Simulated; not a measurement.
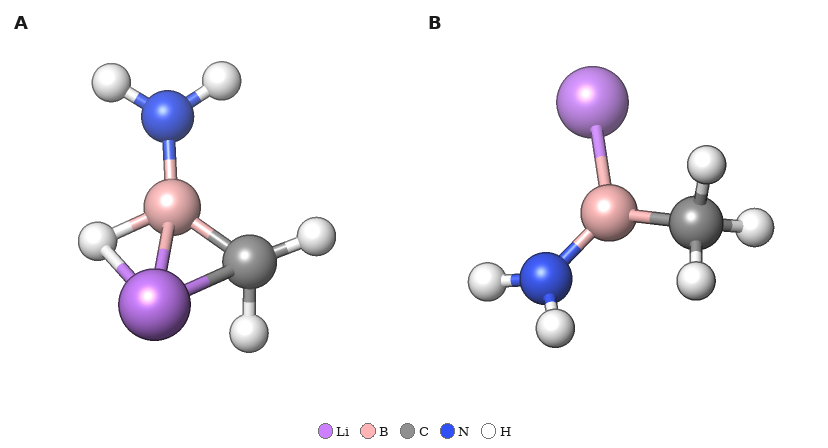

2 stationary structures of one formula. Geometries: PBE0-D4/def2-TZVP. Electronic energies: RHF-CCSD(T) (frozen core)/def2-TZVPP, without zero-point energy. No frequency run is at hand to confirm each as a minimum. Each is one conformer, not always the lowest.

**Rank them by energy, lowest first.**

A is lowest; B lies 83.8 kJ/mol above it.

Give E(B) − E(A) in kJ/mol at these levels too: RHF-CCSD(T) (frozen core)/def2-TZVPP; B3LYP-D4/def2-TZVPP; r2SCAN-D4/def2-TZVPP; ωB97M-V/def2-TZVPP; PBE0-D4/def2-TZVPP; PBE0-D4/def2-TZVP; PBE-D4/def2-TZVPP.

```json
{"level": "RHF-CCSD(T) (frozen core)/def2-TZVPP", "E(B) − E(A) (kJ/mol)": "+83.8"}
{"level": "B3LYP-D4/def2-TZVPP", "E(B) − E(A) (kJ/mol)": "+88.8"}
{"level": "r2SCAN-D4/def2-TZVPP", "E(B) − E(A) (kJ/mol)": "+96.5"}
{"level": "ωB97M-V/def2-TZVPP", "E(B) − E(A) (kJ/mol)": "+86.9"}
{"level": "PBE0-D4/def2-TZVPP", "E(B) − E(A) (kJ/mol)": "+88.1"}
{"level": "PBE0-D4/def2-TZVP", "E(B) − E(A) (kJ/mol)": "+86.9"}
{"level": "PBE-D4/def2-TZVPP", "E(B) − E(A) (kJ/mol)": "+86.7"}
```

Cost: 14 timed runs behind this (inputs of 9 atoms) needed 4.1 to 60 s of wall time each (median 7.3 s), on 2 threads of Intel Xeon at 2.5 GHz. Among them: PBE-D4/def2-TZVPP (2 runs), 4.1 to 4.4 s each; CCSD(T)/def2-TZVPP (2 runs), 57 to 60 s each. Each time covers all that its run computed. The hosts were shared with other jobs. The program was a development build.
